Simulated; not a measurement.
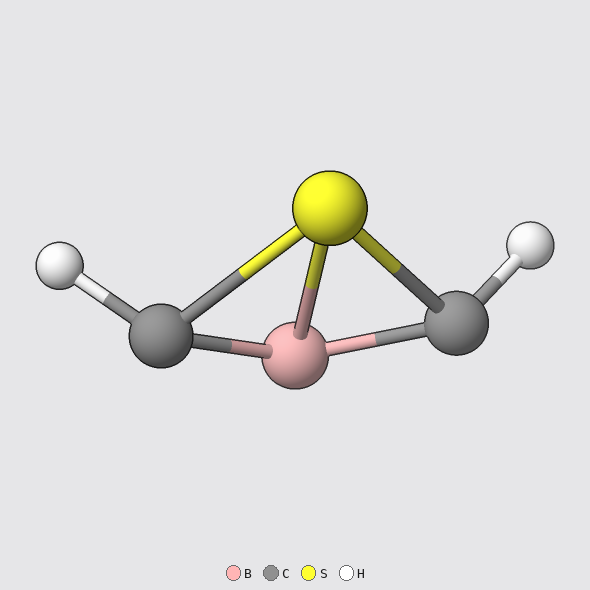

(Drawn from a calculation with the program.)

Rendered structure (ball-and-stick style). Every bond is drawn as one stick, whatever its order.

State: charge −1, singlet.

> Count the atoms of each element.

C2H2BS(-), 6 atoms: 2 carbon, 2 hydrogen, 1 boron and 1 sulfur.

> How many sets of symmetry-equivalent atoms are there?

4: 1 B, 2 C, 1 S, 2 H.

> Give the symmetry (Schoenflies symbol).

Cs.

Timing: the PBE0-D4/def2-TZVPD run behind this (6 atoms in its input) took 28 s of wall time on 2 threads of Intel Xeon Platinum 8559C. The host was shared, so the time is rough. The program was a development build.
